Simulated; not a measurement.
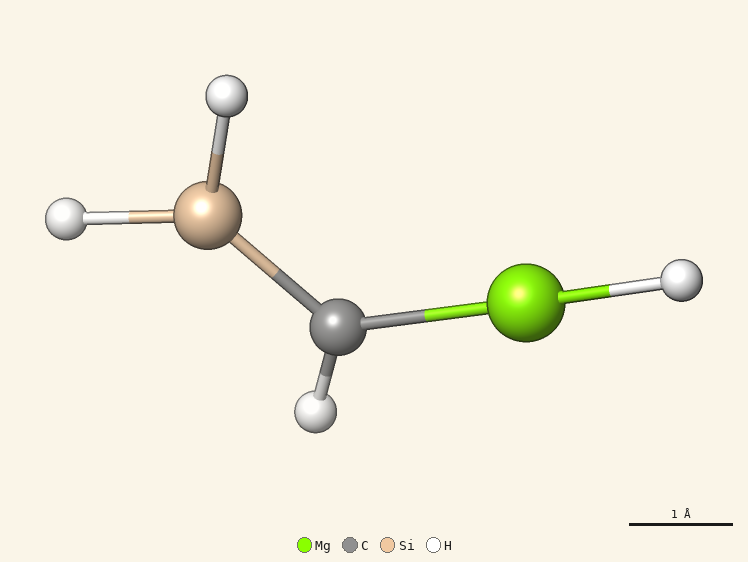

Ball-and-stick drawing of a structure. Every bond is drawn as one stick, whatever its order.

Computed geometry: PBE0-D4/def2-TZVP optimisation. No frequency run is at hand to confirm it as a minimum.

> Which formula does it have?

CH₄MgSi, 7 atoms: 1 carbon, 4 hydrogen, 1 magnesium and 1 silicon.

> What is the point group of this geometry?

Cs.

> Count the bonded pairs by element.

2 Si–H, 1 C–Mg, 1 C–Si, 1 Mg–H, 1 C–H. Sticks follow a distance rule.

> How many sets of symmetry-equivalent atoms are there?

7: 1 Mg, 1 C, 1 Si, 1 H, 1 H, 1 H, 1 H.

More results for the same structure follow; atom numbers are the same in all pictures, views and colours differ.

**Electronic properties**

No frequency run is at hand to confirm it as a minimum. Level of theory: RKS PBE0-D4/def2-TZVPP.

> What is the HOMO–LUMO gap?

5.22 eV.

> Give the HOMO energy (Kohn–Sham orbital) at this level.

−6.48 eV.

> Estimate the dispersion correction.

−11.3 kJ/mol.

**Dipole moment**

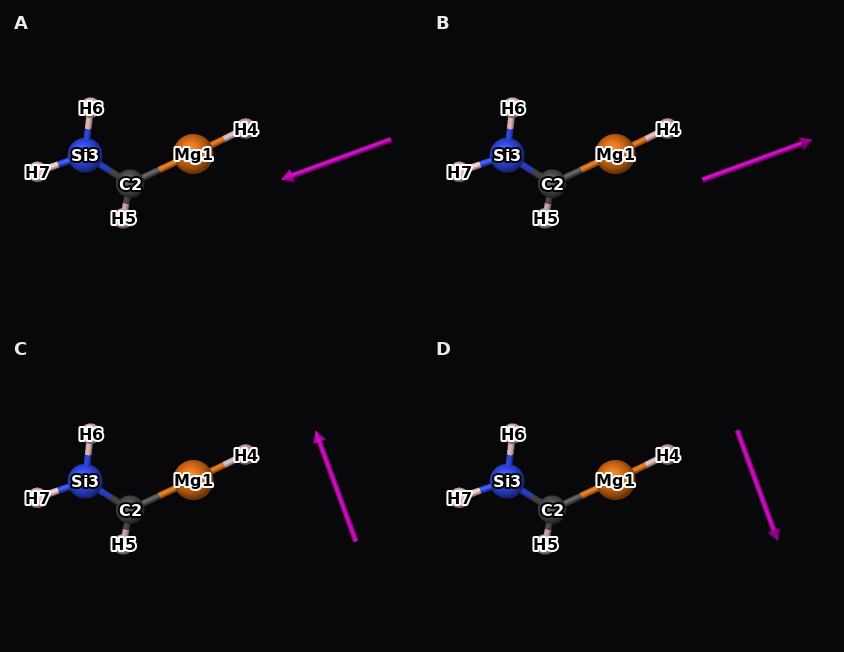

The same molecule four times, each with an arrow. No frequency run is at hand to confirm it as a minimum. Level of theory: RKS PBE0-D4/def2-TZVP.

> Which arrow points along the dipole moment, from the negative to the positive end?

A. The dipole moment is 0.89 D; it points from the side of H4 to the side of H7 (the outermost atoms at the two ends).

**Charges**

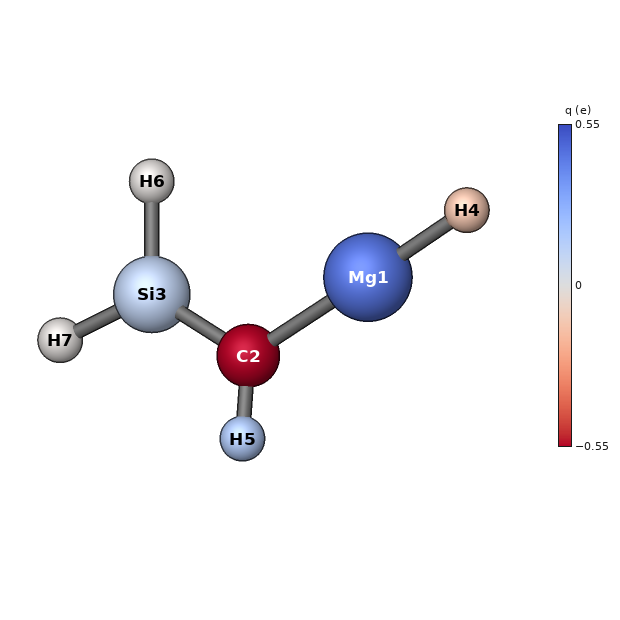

Atoms are coloured by their Mulliken charges. No frequency run is at hand to confirm it as a minimum. Level of theory: RKS PBE0-D4/def2-TZVP.

List the Mulliken charges.

```tsv
atom	value (e)
Mg1	0.44
C2	−0.55
Si3	0.10
H4	−0.12
H5	0.15
H6	−0.01
H7	−0.01
```

Mulliken values depend strongly on the basis set and can even reverse the polarity of a bond.

Wall times with 7 atoms in the input: PBE0-D4/def2-TZVPP, 1.1 s; PBE0-D4/def2-TZVP, 9 s. They ran on 2 threads of Intel Xeon 6975P-C. Launch command: `dft run in.yaml --threads 2 --pin off --events-out ev --progress --plain --max-ram 4352MiB`. The times give a sense of scale, and aren't a controlled comparison. The hosts were shared, so the times are rough. The program was a development build.
